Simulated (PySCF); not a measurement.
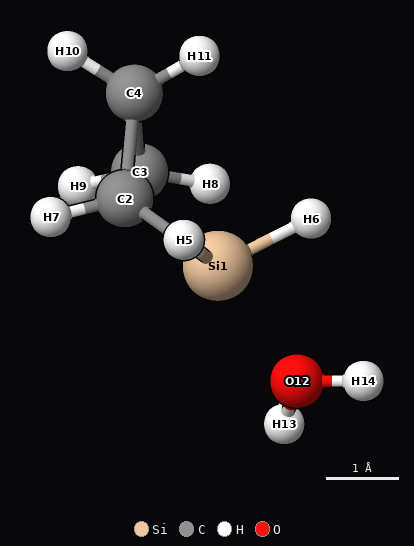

*The input geometry (ball-and-stick view, seen at a tilt; atoms are numbered from 1 in the order of the input).*

Bond lengths as drawn: C–C 1.50 to 1.53 Å, C–H 1.06 to 1.11 Å, C–Si 1.96 Å, H–O 0.95 to 0.96 Å and H–Si 1.45 to 1.47 Å.

## Run report: C3H9OSi, EPR calculation

The run: EPR calculation of C3H9OSi, multiplicity 2, SMILES [SiH2]C1CC1.O. Method and program: UKS B3LYP, pcH-1 on C H O Si, non-relativistic, mean-field spin-orbit, GIAO (PySCF 2.14.0).

The input
```
{"job": {"kind": "epr", "basis": "pcH-1"}, "charge": 0, "multiplicity": 2, "parts": [{"atoms": "0-10", "charge": 0, "multiplicity": 2}, {"atoms": "11-13", "charge": 0, "multiplicity": 1}]}
Si     0.383615    -0.040197     0.302946
C     -1.382369     0.688865    -0.114332
C     -2.602883    -0.118140    -0.444082
C     -1.958588     0.730762    -1.526350
H      1.228936     1.107242     0.025365
H      0.692568    -1.053019    -0.710812
H     -1.656391     1.574727     0.436655
H     -2.494664    -1.193314    -0.561226
H     -3.467447     0.248281     0.047462
H     -2.422759     1.697203    -1.799806
H     -1.391763     0.249753    -2.317069
O      2.154396    -0.794873     1.421038
H      1.567779    -1.155671     2.087150
H      2.760168    -1.458051     1.119650
```

The first line tells a small driver script what to run in PySCF; the rest is the geometry in Å.

Machine: 1 CPU thread, shared host.

Run as:
```bash
OMP_NUM_THREADS=1 python <driver script> task.json out
```

The program's output
```
UKS, coarse grid
  cycle   1  E = -484.27127133  |g| = 5.26e-01
  cycle   2  E = -484.15681844  |g| = 7.61e-01
  cycle   3  E = -484.37796536  |g| = 5.11e-02
  cycle   4  E = -484.37891757  |g| = 1.93e-02
  cycle   5  E = -484.37906742  |g| = 8.37e-03
  cycle   6  E = -484.37910161  |g| = 1.70e-03
  cycle   7  E = -484.37910248  |g| = 6.98e-04
UKS, final grid
  cycle   1  E = -484.37908429  |g| = 8.93e-04
  cycle   2  E = -484.37908389  |g| = 1.28e-03
  cycle   3  E = -484.37908466  |g| = 7.54e-05
  cycle   4  E = -484.37908467  |g| = 2.36e-05
E = -484.37908467 Eh   <S^2> = 0.7518 (exact 0.7500)
g shifts (ppm)      1          2          3
  rmc          -162       -162       -162
  gc             63         58         67
  oz_so        -383       1370       1441
  total        -482       1267       1346
hyperfine (MHz)  atom isotope    a_iso     a_fc   dipolar eigenvalues
    0  29Si    -619.61    -620.48   -143.04     67.83     75.21
    1   13C      90.84      90.81     -8.78     -7.86     16.63
    2   13C      -1.22      -1.23     -0.97     -0.40      1.37
    3   13C      26.08      26.09     -5.91     -5.42     11.32
    4    1H       4.16       4.15     -7.40     -1.16      8.56
    5    1H      16.10      16.08     -7.40     -1.11      8.51
    6    1H      -5.75      -5.76     -5.69     -1.62      7.31
    7    1H       5.86       5.86     -2.26     -1.24      3.50
    8    1H      -0.22      -0.22     -1.68     -0.79      2.47
    9    1H       9.20       9.20     -3.27     -0.62      3.89
   10    1H       1.23       1.23     -3.69     -1.23      4.92
   11   17O    -152.55    -152.57    -18.00      8.71      9.29
   12    1H      -7.73      -7.71    -13.92      2.20     11.72
   13    1H      30.12      30.10     -5.79     -2.96      8.74

== part 1 alone, relaxed ==
UKS, coarse grid
  cycle   1  E = -407.92299389  |g| = 2.71e-01
  cycle   2  E = -407.88897310  |g| = 3.66e-01
  cycle   3  E = -407.96023713  |g| = 3.79e-02
  cycle   4  E = -407.96091251  |g| = 1.15e-02
  cycle   5  E = -407.96096111  |g| = 6.41e-03
  cycle   6  E = -407.96098251  |g| = 8.38e-04
  cycle   7  E = -407.96098250  |g| = 3.82e-04
UKS, final grid
  cycle   1  E = -407.96097296  |g| = 4.68e-04
  cycle   2  E = -407.96097286  |g| = 6.59e-04
  cycle   3  E = -407.96097306  |g| = 3.54e-05
  cycle   4  E = -407.96097306  |g| = 1.39e-05
E = -407.96097306 Eh   <S^2> = 0.7513 (exact 0.7500)
g shifts (ppm)      1          2          3
  rmc          -134       -134       -134
  gc             17         57         64
  oz_so        -108       1791       2283
  total        -225       1715       2213
hyperfine (MHz)  atom isotope    a_iso     a_fc   dipolar eigenvalues
    0  29Si    -554.90    -555.78   -165.37     82.21     83.16
    1   13C      31.77      31.73     -5.28     -4.57      9.84
    2   13C      -0.45      -0.45     -1.11     -0.46      1.57
    3   13C      28.71      28.71     -5.56     -5.22     10.78
    4    1H      76.69      76.67     -8.42      0.72      7.70
    5    1H      58.69      58.67     -8.39      0.44      7.96
    6    1H      -2.98      -2.99     -4.03     -1.63      5.65
    7    1H       4.23       4.22     -1.98     -1.33      3.31
    8    1H       0.03       0.03     -1.32     -0.80      2.12
    9    1H       9.82       9.82     -3.08     -0.79      3.87
   10    1H      -0.48      -0.48     -3.74     -0.77      4.51
```

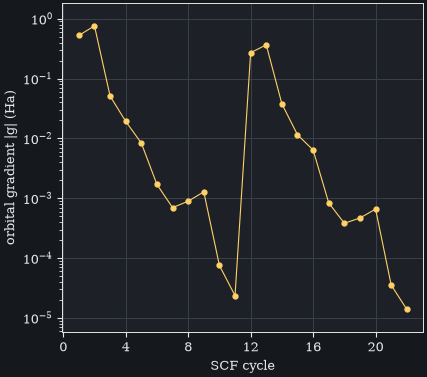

*Convergence of the self-consistent field: orbital gradient |g| against the SCF cycle.*

All cycles printed in the log are drawn one after another.

Results in brief

```json
{"quantity": "outcome", "value": "converged"}
{"quantity": "total energy", "value": "−484.379085 hartree"}
{"quantity": "⟨S²⟩", "value": "0.752"}
{"quantity": "isotropic g", "value": "2.0030"}
{"quantity": "wall time", "value": "96 s"}
{"quantity": "peak memory", "value": "0.68 GiB"}
```

Hardware: one thread of Arm Neoverse N1. The machine was shared with other jobs.
